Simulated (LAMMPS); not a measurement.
# From melt to solid: amorphous SiGe₇

72 atoms are held at 3500 K as a melt and then, over the shaded 160 ps, cooled to 300 K at 20 K/ps at fixed volume, with Tersoff's potential (1989) in LAMMPS; the cell has 4.75 g/cm³. The cell is annealed at 800 K afterwards. Dots are single snapshots, and so few atoms make the temperature jump about.

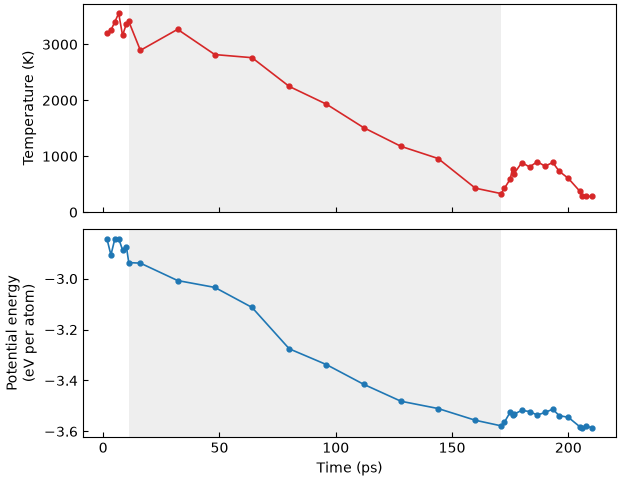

From the melt to the end the potential energy falls by 0.71 eV per atom. Atoms that swing about fixed places lose 3/2 k_B of it for each kelvin, 0.40 eV from the mean 3379 K of the melt to 304 K; the other 0.31 eV goes with the change of structure, and with the wider swings of a melt. 20 K/ps is 2 × 10¹³ K/s, far faster than a real melt is cooled.

Unless a measurement is named, the values are calculated.

Measured cost: 17 s on 1 thread of AMD EPYC 9R45 (Zen 5), shared host (LAMMPS, preparing the cell, SiGe7, 72 atoms).
